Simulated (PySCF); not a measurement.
**C$_{5}$H$_{10}$O$_{2}$Si$_{2}$ (SMILES O=C=C(C=O)[C@H]([SiH3])C[SiH3]): density, localisation and related maps**

| atom | x (Å) | y (Å) | z (Å) |
| --- | --- | --- | --- |
| O | -2.3874 | 0.3828 | -2.4859 |
| C | -2.0085 | 0.0772 | -1.4333 |
| C | -1.5902 | -0.2753 | -0.2478 |
| C | -2.5179 | -0.7716 | 0.7567 |
| O | -2.1884 | -1.0869 | 1.8743 |
| C | -0.1275 | -0.1756 | 0.1535 |
| Si | 0.0767 | 1.4388 | 1.1672 |
| C | 0.7960 | -0.2912 | -1.0557 |
| Si | 2.6371 | -0.5388 | -0.6333 |
| H | -3.5661 | -0.8500 | 0.4206 |
| H | 0.0467 | -1.0255 | 0.8210 |
| H | -0.0331 | 2.5519 | 0.2176 |
| H | -0.9915 | 1.5335 | 2.1554 |
| H | 1.3903 | 1.4256 | 1.8077 |
| H | 0.6788 | 0.5914 | -1.6902 |
| H | 0.4718 | -1.1434 | -1.6628 |
| H | 3.3162 | -0.9981 | -1.8473 |
| H | 2.7542 | -1.5560 | 0.4130 |
| H | 3.2330 | 0.7205 | -0.1852 |

Geometry: GFN2-xTB.

Theory: PBE0/pcSseg-1, SCF density, gas phase, non-relativistic in PySCF.

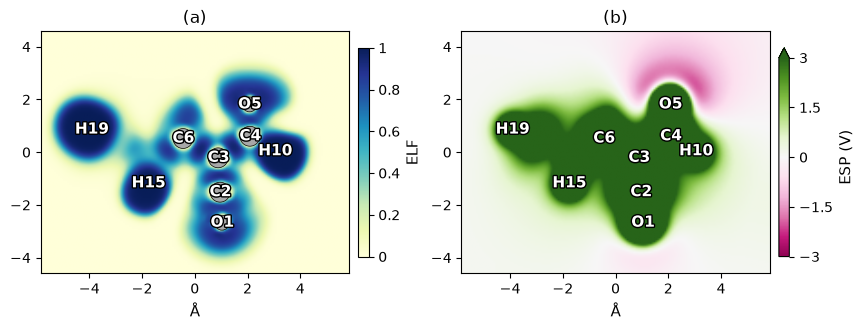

Figure 1. (a) electron localisation function; (b) molecular electrostatic potential on the plane of atoms C3, C4 and H10. Grey discs cover the atomic cores in the ELF map.

> What do the fields say about this system?

The plane passes through O, C and H nuclei.
C–O (1.16 Å): the ELF peaks at about 0.85 between the atoms: a short, multiple covalent bond.
C–C (1.31 Å): the ELF peaks at about 0.90 between the atoms; a multiple bond.
C–H (1.10 Å): the ELF climbs to about 1 towards the hydrogen, as it does in any bond to H; a covalent bond by its length.
C–O (1.21 Å): the ELF peaks at about 0.85 between the atoms; a multiple bond.
C–C (1.45 Å): the ELF peaks at about 0.95 between the atoms: localised, covalent bonding.
The ELF also peaks beside O1 and O5, away from the bonds: lone-pair regions.
In this plane, outside the dense part of the molecule, the potential is most negative (−2.0 V) near O5.

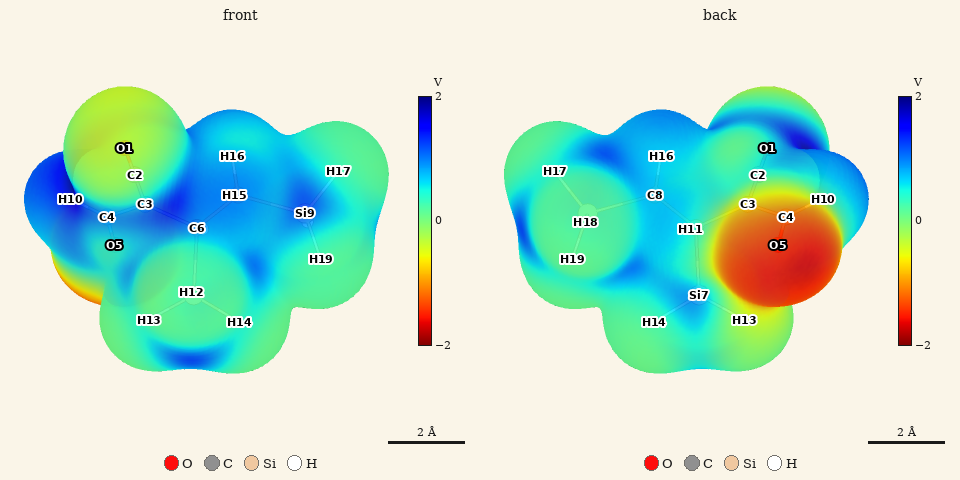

Figure 2. The electrostatic potential painted on the density surface at 0.002 e/bohr³, seen from the front and from behind; the colour scale runs from red (negative) to blue (positive).

> Describe the electrostatic potential map.

The most negative region (about −1.6 V, or −37 kcal/mol for a unit charge) lies over O5, the most positive (about +1.9 V, or +44 kcal/mol for a unit charge) over C2. O5 is a likely acceptor of a hydrogen bond.

> How polar is the molecule by this calculation?

Its dipole moment is 1.89 D.

Timing: the PBE0/pcSseg-1 NMR shielding run behind this (19 atoms in its input) took 83 s on one thread of Intel Xeon Platinum 8259CL, with a peak memory of 1 GiB. The host was shared, so the time is rough.
